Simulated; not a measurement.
# 2H-LaBr₂ monolayer: how its atoms lie

2H-LaBr₂ monolayer; a = 4.083 Å in the plane. This is the relaxed structure, by PBE with D3(BJ) dispersion.

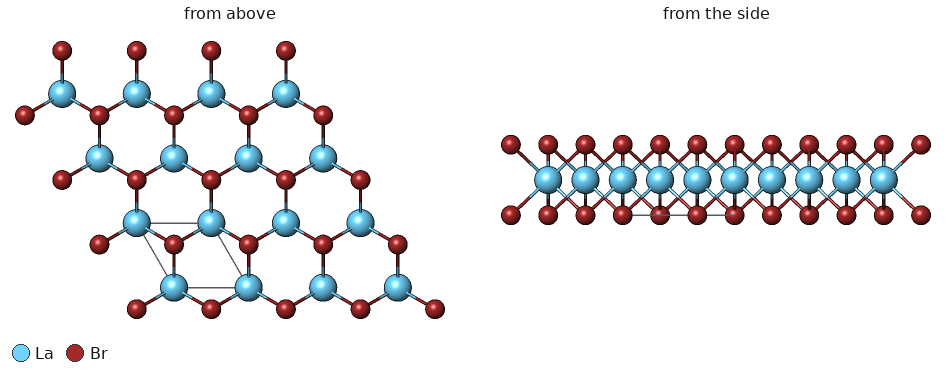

From bottom to top the planes hold Br, La, Br, and the layer measures 3.86 Å from the lowest to the highest nuclei. Each La has six Br neighbours, 3.05 Å away, at the corners of a trigonal prism. Seen from above, the lower neighbours of La hide right under the upper ones, as in any trigonal prism that stands upright.

Run time: 2.5 min on 2 threads of Arm Neoverse V1, shared host (cell relaxation, PBE-D3(BJ), spin-polarised, LaBr2, 3 atoms, k-mesh 12×12×1, cutoff 420 eV).
